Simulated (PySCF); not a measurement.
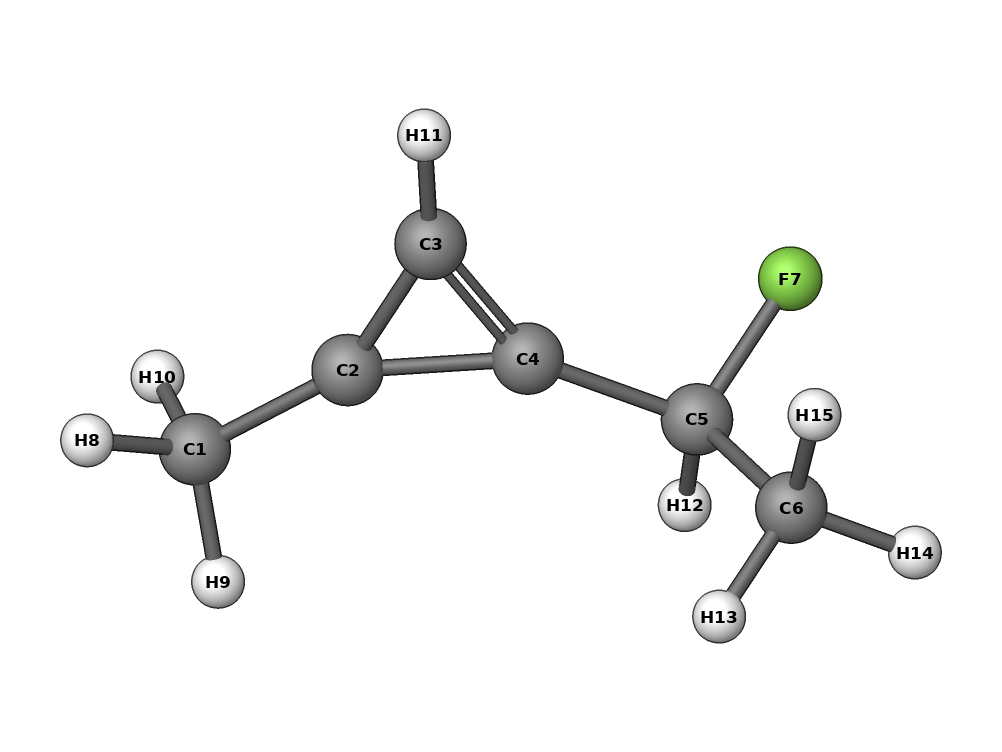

The questions are on isotropic NMR shieldings of the C atoms. State: charge +1, singlet. Geometry: an image of a reaction path computed with GFN2-xTB, not a minimum. Method: GIAO PBE0/pcSseg-1 NMR shielding, non-relativistic, gas phase (PySCF 2.14.0).

List the isotropic NMR shieldings of the C atoms.

```
atom  σ (ppm)
  C1    171.8
  C2     −4.1
  C3     10.0
  C4     −6.3
  C5    102.8
  C6    164.0
```

Run time: the PBE0/pcSseg-1 NMR shielding run behind this (15 atoms in its input) took 47 s on one thread (processor not recorded).
